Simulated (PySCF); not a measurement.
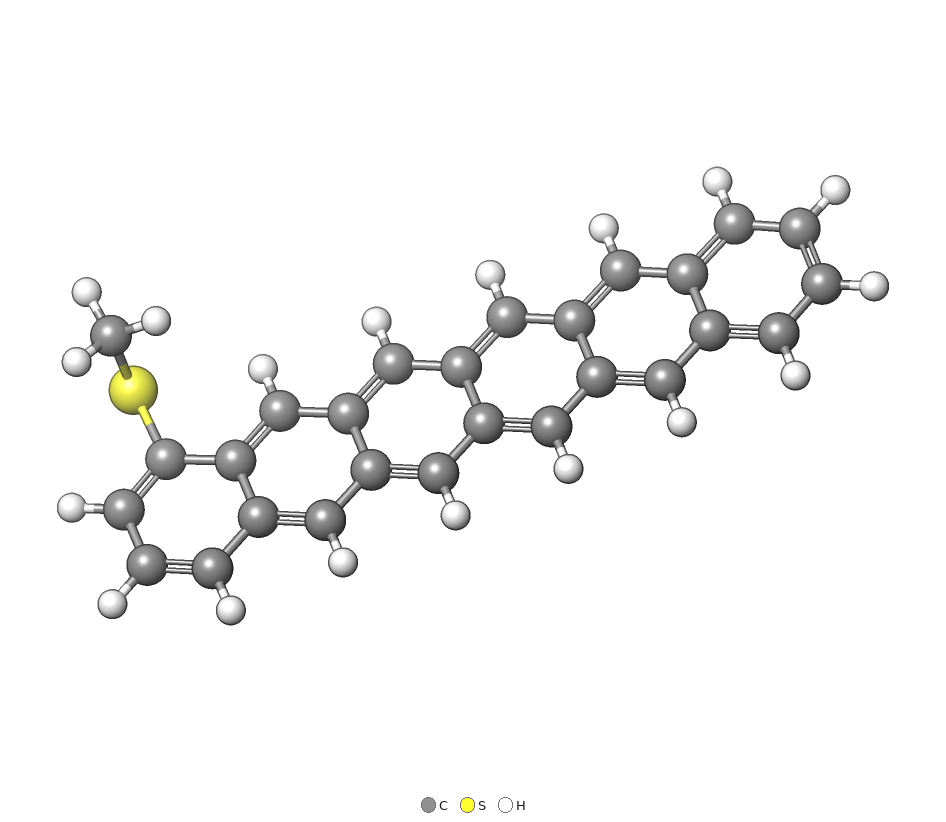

The geometry was computed by an optimisation with GFN2-xTB. No frequency run is at hand to confirm it as a minimum. Method: PBE0/def2-SVP, gas phase (PySCF 2.14.0). Excitations: vertical, linear response.

Estimate the HOMO energy (Kohn–Sham orbital).

Answer. −4.87 eV.

Estimate the mean static polarisability.

Answer. 421.6 bohr³.

Estimate the dipole moment.

Answer. 1.67 D.

What is the LUMO energy (Kohn–Sham orbital)?

Answer. −2.90 eV.

The TDDFT PBE0/def2-SVP run behind this (46 atoms in its input) took 58 s of wall time on 2 threads of Arm Neoverse V2, with a peak memory of 1.5 GiB. The host was shared, so the time is rough.
